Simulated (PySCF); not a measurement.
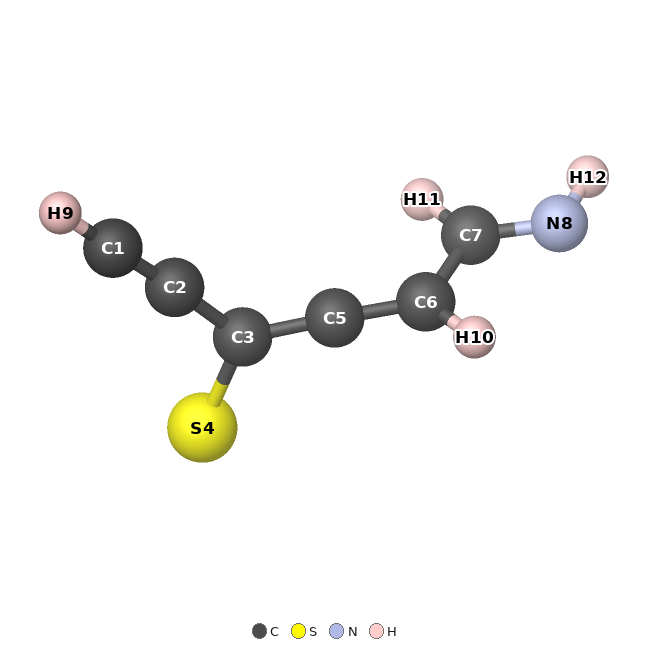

State: neutral, doublet. The geometry was computed by an optimisation with GFN2-xTB. No frequency run is at hand to confirm it as a minimum. Method: UKS B3LYP, pcH-1 on C H N S, non-relativistic (PySCF 2.14.0). The run warned: orbitally degenerate or nearly so: second-order g, spin-orbit hyperfine and D do not apply. Fermi-contact and spin-dipolar terms alone, no spin-orbit part.

Question. Which nucleus has the largest dipolar (anisotropic) hyperfine coupling?

Answer. 33S at S4: principal values −70.9, −69.4, 140.3 MHz.

List the isotropic and dipolar parts for the nuclei with the largest dipolar parts, one of each equivalent set.

```tsv
atom	isotope	a_iso (MHz)	dipolar part (MHz)
S4	33S	13.3	−70.9, −69.4, 140.3
C5	13C	30.0	−34.1, −24.2, 58.3
C3	13C	−31.4	−10.3, 3.7, 6.5
C6	13C	−22.4	−7.0, 2.5, 4.5
C1	13C	−3.5	−5.1, 1.2, 3.9
H10	1H	69.0	−2.4, −1.7, 4.2
C7	13C	38.2	−3.0, −0.9, 3.9
H11	1H	−0.3	−2.4, −0.8, 3.1
```

Run time: the PySCF run behind this (12 atoms in its input) took 59 s of wall time on one thread of Arm Neoverse V1, with a peak memory of 0.93 GiB. The host was shared, so the time is rough.
